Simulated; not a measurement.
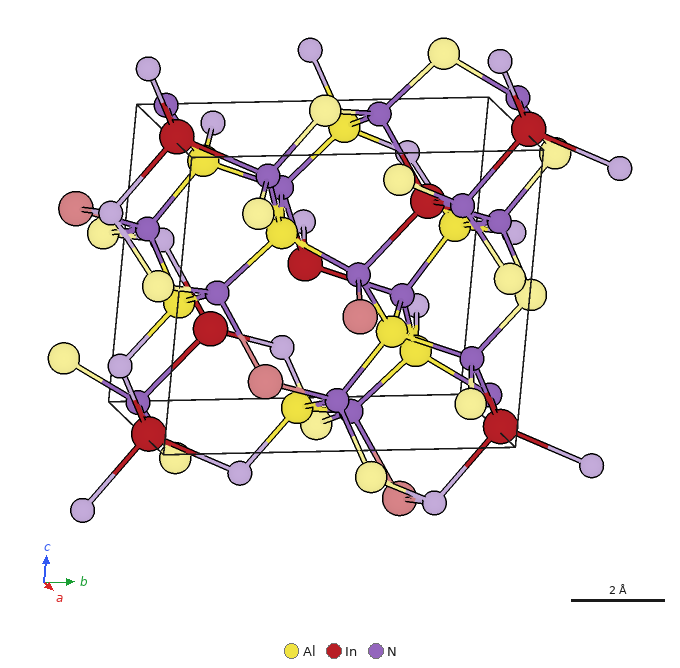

**Figure 1.** The input geometry (ball-and-stick view of the cell of the calculation, seen slightly off an axis; neighbours outside the cell are drawn fainter).

## Geometry relaxation, with input and output: Al8In4N11 (part 1 of 2)

Al8In4N11 (23 atoms in the cell), computed with DFT PBE, scalar-relativistic, plane waves, PAW, no spin polarisation.

The structure was built on a prototype by a generator; it need not be a known phase. It belongs to a series of runs on one base structure; here: 1 of 12 N atoms taken out at random, relaxed further on a centred mesh.

Input file
```yaml
crystal:
  lattice:
    - [0.0012550162, 5.6657422772, -0.0371966296]
    - [4.928810724, 2.8684883166, -5.2630617235]
    - [-4.9261244325, 2.8663060252, -5.2617210795]
  atoms:
    - { symbol: Al, position: [0.1549334801, 0.1785269403, 0.8339221306] }
    - { symbol: Al, position: [0.6546504446, 0.6763427939, 0.3358436415] }
    - { symbol: Al, position: [0.1551546209, 0.8345167214, 0.1777981483] }
    - { symbol: Al, position: [0.6543644563, 0.3364489969, 0.6759187016] }
    - { symbol: Al, position: [0.5877333502, 0.0735945119, 0.4374030511] }
    - { symbol: Al, position: [0.0804725433, 0.5836603671, 0.9248076576] }
    - { symbol: Al, position: [0.5879359436, 0.4380702605, 0.0733575765] }
    - { symbol: Al, position: [0.0802377, 0.9254882305, 0.5830419229] }
    - { symbol: In, position: [0.1998034065, 0.4885358345, 0.4876227639] }
    - { symbol: In, position: [0.6619936553, 0.009969434, 0.0093879031] }
    - { symbol: In, position: [0.5689518412, 0.7578032997, 0.757186949] }
    - { symbol: In, position: [0.090147749, 0.2552138386, 0.2550665982] }
    - { symbol: "N", position: [0.8229838548, 0.5096960251, 0.1385456158] }
    - { symbol: "N", position: [0.3192368257, 0.0097140849, 0.6380886534] }
    - { symbol: "N", position: [0.8222345903, 0.139146791, 0.5092756309] }
    - { symbol: "N", position: [0.3195692382, 0.6386787957, 0.0090185176] }
    - { symbol: "N", position: [0.7727301678, 0.8911718459, 0.2604783609] }
    - { symbol: "N", position: [0.2752794063, 0.3878168795, 0.7599987734] }
    - { symbol: "N", position: [0.7723848291, 0.2610765194, 0.8909141819] }
    - { symbol: "N", position: [0.2755192925, 0.7608185199, 0.3871523218] }
    - { symbol: "N", position: [0.9019751119, 0.8011395075, 0.8005064093] }
    - { symbol: "N", position: [0.7542645135, 0.5483555558, 0.5479137567] }
    - { symbol: "N", position: [0.2482400126, 0.0415378724, 0.0409179482] }
  symmetry: { detect: false }
basis:
  ecutwfc: 420
kpoints:
  mp_grid: { grid: [4, 3, 3] }
hamiltonian:
  xc: pbe
scf:
  occupations: { method: gaussian, width: 0.1 }
  lower_state_search: "off"
output:
  forces: true
  stress: true
  eigenvalues: true
relax:
  adjacent_minimum: "off"
  f_tol: 0.04
  max_steps: 25
  cell: { stress_tol: 0.3 }
```

Run on 4 threads of Arm Neoverse V2, 24 GiB of memory available, shared host.

Launched with:
```bash
dft run input.yaml --threads 4 --pin off --max-ram 9216MiB --backend cpu --events-out ev --progress --plain --runs-dir out
```

The program's output
```
Engine: dft, aarch64-unknown-linux-gnu
Pseudopotentials: kind: paw
Pseudopotential: Al, paw, valence charge 3, recommended cutoff 420 eV (normal), Al.paw
Pseudopotential: In, paw, valence charge 13, recommended cutoff 420 eV (normal), In.paw
Pseudopotential: N, paw, valence charge 5, recommended cutoff 420 eV (normal), N.paw
Functional definition: PBE
  parameter kappa = 0.804
  parameter beta = 0.06672455060314922
  exchange = pbe_x(kappa = kappa, mu = beta*pi^2/3)
  correlation = pbe_c(beta = beta)
Crystal: 23 atoms, lattice volume = 292.777 Å³
Basis set: ecut = 420 eV, 5717 PW (Γ), exchange–correlation on 80×108×108 points (8 copies of the dense FFT grid, shifted against one another)
Bands: 89, of which v1, the nominal top of the filled ones, is band 66 counted from 1 (65 counted from 0)
Symmetry: 1 space group operations
k-points: 19 of 36 (time reversal used)
Non-local potential: Al, projectors of the file, l = 0: 2, l = 1: 2, l = 2: 1
Non-local potential: In, projectors of the file, l = 0: 2, l = 1: 2, l = 2: 2, l = 3: 2
Non-local potential: N, projectors of the file, l = 0: 2, l = 1: 2, l = 2: 1
PAW form: soft (Blöchl's): semilocal exchange-correlation on the pseudo side does not see the compensation charge
PAW one-centre angular grid: Al, 110 points (default); XC on 64 Gauss nodes
PAW one-centre angular grid: In, 590 points (default); XC on 64 Gauss nodes
PAW one-centre angular grid: N, 110 points (default); XC on 64 Gauss nodes
Initial density: superposition of atomic densities (neutral atoms: chi_scale 0, normalization atom), corrected by the library's trained network
Initial wavefunctions: pseudopotential atomic-orbital guess
Functional: x = pbe(κ = 0.804, μ = 0.2195149727645171), c = pbe(β = 0.06672455060314922)
SCF iter   1: F=—  HF=-30932.952412 eV  |F-HF|=—  |Δ(HF+E_count)|=         —  Δρ=4.30e-3  dr2=1.16e-1  ethr=1.77e-3  ⟨swp⟩=6.1  Hψ=7041  notcnv=0  defer=117
preconditioner: auto → Kerker (q_TF=auto, 2.386 Å⁻¹)  [metal: Δε(μ)=0.008 eV  Ē_g=13.935 eV  σ=0.100 eV  W_gap=0.05  n_scr=58 (ndim 8)  ℏωp=24.8 eV  f_vac=0.000  D(μ)=8.16/eV (n_scr^D=54)]
SCF iter   2: F=—  HF=-30932.936543 eV  |F-HF|=—  |Δ(HF+E_count)|=   1.59e-2  Δρ=2.39e-3  dr2=4.30e-2  ethr=8.85e-5  ⟨swp⟩=1.0  Hψ=1957  notcnv=0  defer=137
SCF iter   3: F=—  HF=-30932.928001 eV  |F-HF|=—  |Δ(HF+E_count)|=   8.54e-3  Δρ=1.02e-3  dr2=9.69e-3  ethr=3.28e-5  ⟨swp⟩=2.7  Hψ=2267  notcnv=0  defer=137
SCF iter   4: F=—  HF=-30932.925832 eV  |F-HF|=—  |Δ(HF+E_count)|=   2.17e-3  Δρ=4.37e-4  dr2=1.14e-3  ethr=7.40e-6  ⟨swp⟩=2.1  Hψ=1929  notcnv=0  defer=137
SCF iter   5: F=—  HF=-30932.925642 eV  |F-HF|=—  |Δ(HF+E_count)|=   1.91e-4  Δρ=2.16e-4  dr2=2.70e-4  ethr=8.72e-7  ⟨swp⟩=2.0  Hψ=2146  notcnv=0  defer=137
SCF iter   6: F=—  HF=-30932.925604 eV  |F-HF|=—  |Δ(HF+E_count)|=   3.77e-5  Δρ=7.56e-5  dr2=3.51e-5  ethr=2.06e-7  ⟨swp⟩=2.0  Hψ=2004  notcnv=0  defer=137
SCF iter   7: F=—  HF=-30932.925787 eV  |F-HF|=—  |Δ(HF+E_count)|=   1.83e-4  Δρ=3.13e-5  dr2=5.64e-6  ethr=2.68e-8  ⟨swp⟩=2.0  Hψ=2272  notcnv=0  defer=154
SCF iter   8: F=—  HF=-30932.925786 eV  |F-HF|=—  |Δ(HF+E_count)|=   1.01e-6  Δρ=1.13e-5  dr2=7.13e-7  ethr=4.30e-9  ⟨swp⟩=2.0  Hψ=2040  notcnv=0  defer=156
SCF iter   9: F=—  HF=-30932.925785 eV  |F-HF|=—  |Δ(HF+E_count)|=   3.39e-8  Δρ=8.60e-6  dr2=3.06e-7  ethr=5.44e-10  ⟨swp⟩=2.0  Hψ=2091  notcnv=0  defer=156
SCF iter  10: F=-30932.925785 eV  HF=-30932.925785 eV  |F-HF|=2.58e-8  |Δ(HF+E_count)|=   5.16e-8  Δρ=2.65e-6  dr2=4.40e-8  ethr=7.63e-11  ⟨swp⟩=11.0  Hψ=8996  notcnv=0
SCF 1 converged in 10 iterations: F = -30932.925785 eV  dr2 = 4.40e-8
  greatest PAW one-centre occupation: 0.984 electrons in one spin orbital (limit 2), on the In atom at site 10 (counted from 0), in its partial waves of l = 2
relax step   1: F+E_penalty+E_count = -30932.92578540 eV  Δ(F+E_penalty+E_count) = +0.000e0 eV  max|allowed force component| = 4.428e-2 eV/Å  Δτ_max = 0.0000 Å  P = -0.024 GPa  Ω = 292.777 Å³  (10 SCF iters, dr2 threshold 1.00e-7 eV, accepted)
Crystal: 23 atoms, lattice volume = 292.759 Å³
Basis set: ecut = 420 eV, 5711 PW (Γ), exchange–correlation on 80×108×108 points (8 copies of the dense FFT grid, shifted against one another)
Initial density: handed on by an earlier stage of this run
Initial wavefunctions: those handed on with the density
iter 1 solved again at ethr=6.48e-7 eV; its pass at ethr=3.10e-3 eV (dr2=8.49e-4 eV) is discarded
SCF iter   1: F=—  HF=-30932.926750 eV  |F-HF|=—  |Δ(HF+E_count)|=         —  Δρ=5.84e-4  dr2=8.73e-4  ethr=6.48e-7  ⟨swp⟩=2.3  Hψ=6452  notcnv=0
preconditioner: auto → Kerker (q_TF=auto, 2.386 Å⁻¹)  [metal: Δε(μ)=0.012 eV  Ē_g=13.921 eV  σ=0.100 eV  W_gap=0.06  n_scr=58 (ndim 8)  ℏωp=24.8 eV  f_vac=0.000  D(μ)=7.86/eV (n_scr^D=48)]
SCF iter   2: F=—  HF=-30932.926538 eV  |F-HF|=—  |Δ(HF+E_count)|=   2.11e-4  Δρ=2.69e-4  dr2=2.27e-4  ethr=6.48e-7  ⟨swp⟩=2.2  Hψ=2164  notcnv=0
SCF iter   3: F=—  HF=-30932.926485 eV  |F-HF|=—  |Δ(HF+E_count)|=   5.36e-5  Δρ=8.18e-5  dr2=3.63e-5  ethr=1.73e-7  ⟨swp⟩=2.2  Hψ=2744  notcnv=0
SCF iter   4: F=—  HF=-30932.926667 eV  |F-HF|=—  |Δ(HF+E_count)|=   1.82e-4  Δρ=3.45e-5  dr2=7.75e-6  ethr=2.77e-8  ⟨swp⟩=2.9  Hψ=2936  notcnv=0
SCF iter   5: F=—  HF=-30932.926665 eV  |F-HF|=—  |Δ(HF+E_count)|=   1.60e-6  Δρ=1.21e-5  dr2=1.07e-6  ethr=5.92e-9  ⟨swp⟩=2.7  Hψ=2299  notcnv=0
SCF iter   6: F=—  HF=-30932.926665 eV  |F-HF|=—  |Δ(HF+E_count)|=   1.18e-7  Δρ=7.39e-6  dr2=3.46e-7  ethr=8.18e-10  ⟨swp⟩=2.0  Hψ=2603  notcnv=0
SCF iter   7: F=-30932.926665 eV  HF=-30932.926665 eV  |F-HF|=5.03e-8  |Δ(HF+E_count)|=   4.60e-8  Δρ=3.69e-6  dr2=7.44e-8  ethr=9.35e-11  ⟨swp⟩=10.1  Hψ=7237  notcnv=0
SCF 2 converged in 7 iterations: F = -30932.926665 eV  dr2 = 7.44e-8
relax step   2: F+E_penalty+E_count = -30932.92666517 eV  Δ(F+E_penalty+E_count) = -8.798e-4 eV  max|allowed force component| = 1.861e-2 eV/Å  Δτ_max = 0.0104 Å  P = +0.006 GPa  Ω = 292.759 Å³  energy of the carried Pulay correction = +4.773e-5 eV  (7 SCF iters, dr2 threshold 1.23e-7 eV, accepted)
Initial wavefunctions: pseudopotential atomic-orbital guess (no wavefunctions were taken with the density)
iter 1 solved again at ethr=8.81e-8 eV; its pass at ethr=3.10e-3 eV (dr2=1.15e-4 eV) is discarded
SCF iter   1: F=—  HF=-30932.926411 eV  |F-HF|=—  |Δ(HF+E_count)|=         —  Δρ=6.76e-6  dr2=9.04e-8  ethr=8.81e-8  ⟨swp⟩=3.5  Hψ=12230  notcnv=0
preconditioner: auto → Kerker (q_TF=auto, 2.386 Å⁻¹)  [metal: Δε(μ)=0.011 eV  Ē_g=13.920 eV  σ=0.100 eV  W_gap=0.06  n_scr=58 (ndim 8)  ℏωp=24.8 eV  f_vac=0.000  D(μ)=7.87/eV (n_scr^D=48)]
SCF iter   2: F=—  HF=-30932.926601 eV  |F-HF|=—  |Δ(HF+E_count)|=   1.90e-4  Δρ=3.39e-6  dr2=4.04e-8  ethr=6.90e-11  ⟨swp⟩=2.4  Hψ=2982  notcnv=0
SCF iter   3: F=—  HF=-30932.926601 eV  |F-HF|=—  |Δ(HF+E_count)|=   2.80e-8  Δρ=1.81e-6  dr2=2.29e-8  ethr=3.08e-11  ⟨swp⟩=1.0  Hψ=1691  notcnv=0
SCF iter   4: F=-30932.926601 eV  HF=-30932.926601 eV  |F-HF|=8.69e-10  |Δ(HF+E_count)|=   3.82e-9  Δρ=7.65e-7  dr2=2.92e-9  ethr=6.32e-12  ⟨swp⟩=5.9  Hψ=6980  notcnv=0
SCF 3 converged in 4 iterations: F = -30932.926601 eV  dr2 = 2.92e-9
relax step   3: F+E_penalty+E_count = -30932.92660121 eV  Δ(F+E_penalty+E_count) = +6.396e-5 eV  max|allowed force component| = 1.863e-2 eV/Å  Δτ_max = 0.0000 Å  P = +0.005 GPa  Ω = 292.759 Å³  stress off target by 3.89e-2 GPa  SCF on the basis re-selected at this cell (its energy is not comparable with the rows above)  (4 SCF iters)
```

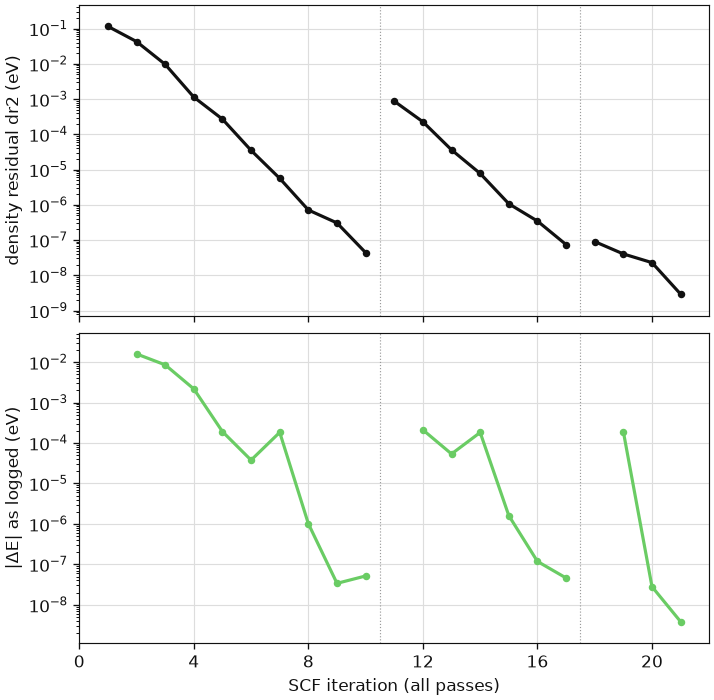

**Figure 2.** Convergence of the self-consistent field: density residual dr2 and size of the energy change against the SCF iteration. The dotted lines part the SCF passes of the relaxation: geometry steps, rejected trials and re-solves on a re-selected basis. The passes take 10, 7 and 4 iterations.

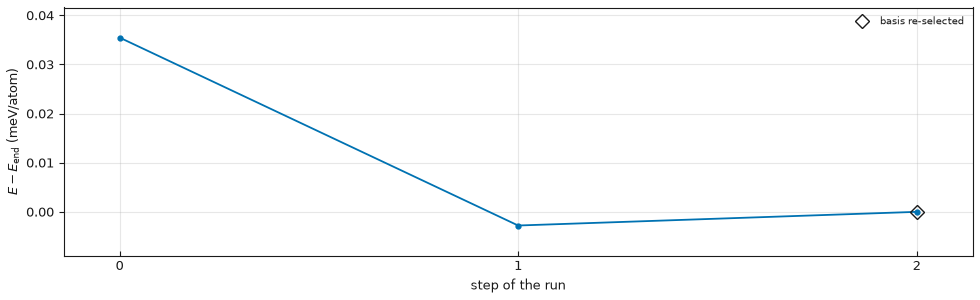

**Figure 3.** Progress of the relaxation, step by step (the first geometry is step 0 here and step 1 in the log). The atom that moves furthest relative to the cell is In9 (0.010 Å). By element the largest moves are In 0.010 Å, N 0.005 Å, Al 0.003 Å. Distances before and after: In9–N22 2.265 → 2.261 Å. The space group stays Cm (No. 8). The energy falls by next to nothing (0.0 meV per atom) in 1 geometry step. The largest force component goes from 0.044 to 0.019 eV/Å. The pressure goes from −0.02 to 0.01 GPa. A last SCF at the same geometry on a re-selected plane-wave basis shifts the energy by +0.0 meV per atom. (Atoms are counted from 1 in the order of the input.)

```
basis re-selected at this cell: Δ(F+E_penalty+E_count) = +6.396e-5 eV, ΔP = -0.000 GPa vs the last step (what re-selecting the basis moved, of the pressure what is left beyond the Pulay correction that the steps carried, after the strain that the cell walked since its last selection, with what the two solves' SCF thresholds leave and, on support functions, any second-order correction that the steps lacked; it is no measure of the basis error at this ecutwfc). This SCF's stress stands 3.89e-2 GPa from its target on what of the cell is left free (relax.cell.stress_tol is 3.00e-1 GPa) and its largest allowed force component is 1.86e-2 eV/Å (relax.f_tol is 4.00e-2 eV/Å): within both
SCF converged after 4 iterations
Free energy (F): -30932.926601 eV
Harris-Foulkes:  -30932.926601 eV  (|F-HF|=8.69e-10)
Internal energy: -30932.887250 eV  (E = F + TS)
E sigma→0 (E₀):  -30932.906926 eV
Entropy (-TS):   -0.039351 eV (-1.711 meV/atom)
Fermi energy:    10.159024 eV
--- Per-component energies (eV) ---
  E_band       = 43.555821
  E_kinetic    = 2621.110455
  E_local      = -7354.533090  (includes V_loc(G=0)·N_el)
  E_nonlocal   = 2054.126267
  E_hartree    = 2834.211571
  E_xc         = -1848.141248
  E_vxc        = -1480.184174  (∫ρ·V_xc dr)
  E_paw        = -21767.569046  (= ΣΔE_a)
  E_vpaw       = -1465.387854  (= ΣTr[D̂ρ^β])
  E_aug_tail   = 0.001137  (compensation charges beyond the density's cutoff)
  E_ewald      = -7472.093296
  E_smearing   = -0.039351  (= −TS)
  E_closure    = 0.000000  (closes the sum)
  Σ components = -30932.926601   (vs F -30932.926601, Δ=0.00e0)
--- Forces (eV/Å), atoms counted from 1 ---
  atom   1  Al     0.01205102     0.00391778     0.00762618
  atom   2  Al    -0.01065494    -0.00053981     0.00257961
  atom   3  Al    -0.01203474     0.00245645     0.00739814
  atom   4  Al     0.01146282    -0.00163021     0.00482906
  atom   5  Al    -0.01292377    -0.01863444    -0.00101319
  atom   6  Al     0.00043369     0.01168193     0.00398178
  atom   7  Al     0.01531998    -0.01794987     0.00169690
  atom   8  Al    -0.00053893     0.01340688     0.00146763
  atom   9  In     0.00027329     0.01005819    -0.01463540
  atom  10  In     0.00005482    -0.00286534     0.00286027
  atom  11  In     0.00108601    -0.01120153     0.00094249
  atom  12  In     0.00108808     0.00331367     0.01517103
  atom  13  N     -0.01130997    -0.00874911    -0.01494312
  atom  14  N      0.00853459     0.01223109    -0.00510689
  atom  15  N      0.01092433    -0.00607784    -0.01561537
  atom  16  N     -0.01172093     0.01339049    -0.00439459
  atom  17  N     -0.00050316    -0.00200936     0.00244475
  atom  18  N     -0.00475533    -0.00291455     0.00627761
  atom  19  N      0.00135192    -0.00102465     0.00089649
  atom  20  N      0.00374570    -0.00336171     0.00917637
  atom  21  N     -0.00101251    -0.00704708    -0.00617777
  atom  22  N     -0.00092505     0.00093744     0.00118981
  atom  23  N      0.00005354     0.01261229    -0.00664765
  max |Σ_I F_I| component: 4.13e-6 eV/Å
--- Stress (GPa, compression-positive) ---
        0.036119       0.000408       0.002182
        0.000408      -0.038862      -0.001830
        0.002182      -0.001834       0.018410
  P = ⅓ Tr σ = 0.0052 GPa (0.052 kbar)
--- Band table (eV; the first three rows and the last of 19) ---
```

The PBE cell relaxation behind this (23 atoms in its input) took 47 s (wall time) on 4 threads of Arm Neoverse V2. The machine was shared with other jobs. The program was a development build.
